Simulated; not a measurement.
# STM images of Ni(221)

Constant-current images of Ni(221), simulated with PBE-D3(BJ), 24 × 8 k-points in the plane, at a sample bias of −0.4 V and +0.4 V. Heights count from the topmost atom.

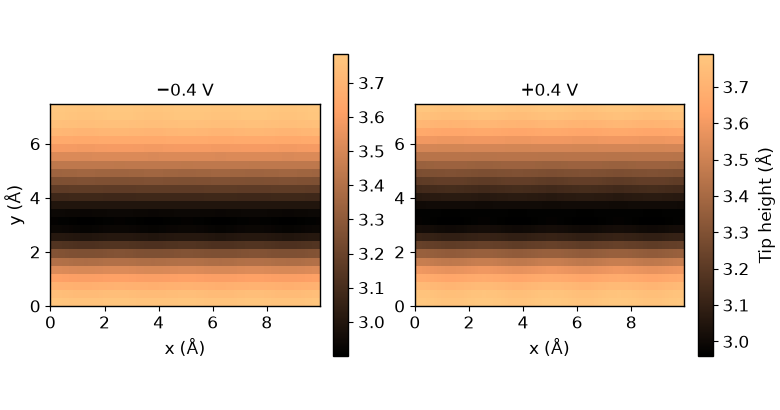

At −0.4 V, where electrons tunnel out of filled states of the sample, the tip stands highest along rows of Ni atoms, the edges of this face's steps, and its height varies by 0.88 Å. At +0.4 V, where electrons tunnel into empty states of the sample, the tip stands highest along rows of Ni atoms, the edges of this face's steps, and its height varies by 0.83 Å. Both polarities show the maximum at the same kind of site. The images rest on the density of states at the tip's centre (Tersoff–Hamann), without a real tip's shape or forces.

Cost of the run (SCF and DOS, PBE-D3(BJ), spin-polarised, Ni, 16 atoms, k-mesh 24×8×1, cutoff 420 eV): 19 min of wall time on 4 threads of AMD EPYC 7R13 (Zen 3), shared host.
